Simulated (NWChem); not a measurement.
# C4H6 (2-butyne) at TPSSh/cc-pVDZ (density fitting)

Aim: the electronic atomisation energy of C4H6 (2-butyne) at TPSSh/cc-pVDZ (density fitting), from 3 runs. 

The results are computed with NWChem 7.3.0.

### 1 The structure to begin with

C4H6: 10 atoms, total charge 0, spin state singlet. SMILES: `CC#CC`. Geometry: relaxed at PBE0-D4/def2-TZVP.

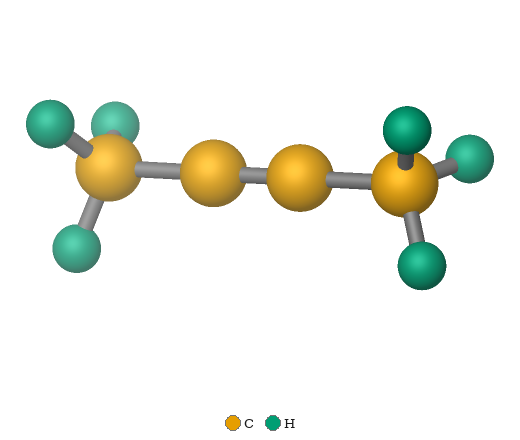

Viewed from a chosen angle; carbon amber, hydrogen teal.

### 2 A single-point energy at TPSSh/cc-pVDZ (density fitting)

struct.xyz reads:

```xyz
10
C4H6
C     -0.988400     1.211300    -1.318100
C     -0.283900     0.351000    -0.385600
C      0.299800    -0.361500     0.386500
C      1.005100    -1.221500     1.318700
H     -1.555600     0.623200    -2.044200
H     -1.691300     1.865400    -0.795800
H     -0.291300     1.844700    -1.872600
H      2.083000    -1.195200     1.139600
H      0.830200    -0.909200     2.351500
H      0.675500    -2.259300     1.223000
```

struct.nw reads:

```
start struct
title "C4H6"
memory stack 880 mb heap 220 mb global 1100 mb
charge 0
geometry noautosym nocenter noautoz
load format xyz struct.xyz
end
basis spherical bse
C library cc-pVDZ
H library cc-pVDZ
end
basis "cd basis" spherical
C library "dgauss a2 dft coulomb fitting"
H library "dgauss a2 dft coulomb fitting"
end
dft
xc xctpssh
grid fine
convergence energy 1e-08
iterations 100
mulliken
noprint "final vectors analysis"
end
task dft
```

Run with:

```
$ nwchem struct.nw > struct.out
```

The log of the run:

```text
[...]
          Wavefunction type:  closed shell.
          No. of atoms     :    10
          No. of electrons :    30
[...]
          Charge           :     0
          Spin multiplicity:     1
[...]
          AO basis - number of functions:    86
[...]
              XC Information
              --------------
                  TPSS hybrid Method XC Functional
                     Hartree-Fock (Exact) Exchange  0.100
                  TPSS metaGGA Exchange Functional  0.900
             TPSS03 metaGGA Correlation Functional  1.000
[...]
 d= 0,ls=0.0,diis     1   -155.9619547584 -2.56D+02  8.27D-03  2.64D-01     3.1
[...]
 d= 0,ls=0.0,diis     8   -156.0006296891 -6.40D-09  8.09D-07  1.10D-08    19.2
         Total DFT energy =     -156.000629689121
      One electron energy =     -406.740849946007
           Coulomb energy =      174.320081857385
    Exchange-Corr. energy =      -23.948084608656
 Nuclear repulsion energy =      100.368223008157
[...]
      Total Density - Mulliken Population Analysis
     ---------------------------------------------
    Atom       Charge   Shell Charges
 -----------   ------   -------------------------------------------------------
    1 C    6     5.99   2.01  0.67  0.22  2.13  0.90  0.06
    2 C    6     6.20   2.01  0.67  0.61  2.05  0.79  0.06
    3 C    6     6.20   2.01  0.67  0.61  2.05  0.79  0.06
    4 C    6     5.99   2.01  0.67  0.22  2.13  0.90  0.06
    5 H    1     0.94   0.75  0.15  0.03
    6 H    1     0.94   0.75  0.15  0.03
    7 H    1     0.94   0.75  0.15  0.03
    8 H    1     0.94   0.75  0.15  0.03
    9 H    1     0.94   0.75  0.15  0.03
   10 H    1     0.94   0.75  0.15  0.03
[...]
```

Wall time 20 s (1 thread of Intel Xeon 6975P-C (Granite Rapids), shared host); peak memory 0.12 GiB.

### 3 The C atom at the same level

c.nw reads:

```
start c
title "C TPSSh"
memory 2200 mb
charge 0

geometry noautosym nocenter noautoz
   C      0.000000     0.000000     0.000000
end

basis spherical bse
   * library cc-pVDZ
end

basis "cd basis" spherical
   * library "dgauss a2 dft coulomb fitting"
end

dft
   xc xctpssh
   mult 3
   grid fine
   convergence energy 1e-08
   iterations 100
   mulliken
   print low
end

task dft
```

Run the same way, it converges to -37.85593 Eh (log not shown).

### 4 The H atom, same level

h.nw reads:

```
start h
memory stack 880 mb heap 220 mb global 1100 mb
geometry units angstroms noautosym nocenter noautoz
H      0.000000     0.000000     0.000000
end
basis spherical bse
* library cc-pVDZ
end
basis "cd basis" spherical
* library "dgauss a2 dft coulomb fitting"
end
dft
xc xctpssh
mult 2
grid fine
convergence energy 1e-08
maxiter 100
mulliken
print low
end
task dft energy
```

Run with:

```
$ nwchem h.nw > h.out
```

The log of the run:

```text
[...]
 d= 0,ls=0.0,diis     1     -0.4994308555 -4.99D-01  7.74D-04  4.19D-06     0.1
[...]
 d= 0,ls=0.0,diis     4     -0.4994339983 -5.90D-13  5.28D-09  1.84D-16     0.1
[...]
         Total DFT energy =       -0.499433998262
      One electron energy =       -0.499275558770
           Coulomb energy =        0.313199221366
    Exchange-Corr. energy =       -0.313357660857
 Nuclear repulsion energy =        0.000000000000
[...]
      Total Density - Mulliken Population Analysis
     ---------------------------------------------
    Atom       Charge   Shell Charges
 -----------   ------   -------------------------------------------------------
    1 H    1     1.00   0.55  0.45  0.00
     --------------------------------------------
      Spin Density - Mulliken Population Analysis
     --------------------------------------------
    Atom       Charge   Shell Charges
 -----------   ------   -------------------------------------------------------
    1 H    1     1.00   0.55  0.45  0.00
[...]
      <S2> =      0.7500 (Exact =     0.7500)
[...]
```

It took 0.73 s on 1 thread of Intel Xeon 6975P-C (Granite Rapids), shared host; peak memory 0.1 GiB.

### 5 Results

At TPSSh/cc-pVDZ (density fitting):

| quantity | value |
| --- | --- |
| molecule: total energy | -156.00063 Eh |
| molecule: dipole moment | 0.00 D |
| C atom: total energy | -37.85593 Eh |
| C atom: ⟨S²⟩ | 2.003 |
| H atom: total energy | -0.49943 Eh |
| H atom: ⟨S²⟩ | 0.750 |
| electronic atomisation energy | 43.002 eV |

**Reading.** Taking the molecule apart into free atoms costs 43.00 eV (992 kcal/mol), before zero-point energy and without spin-orbit coupling.
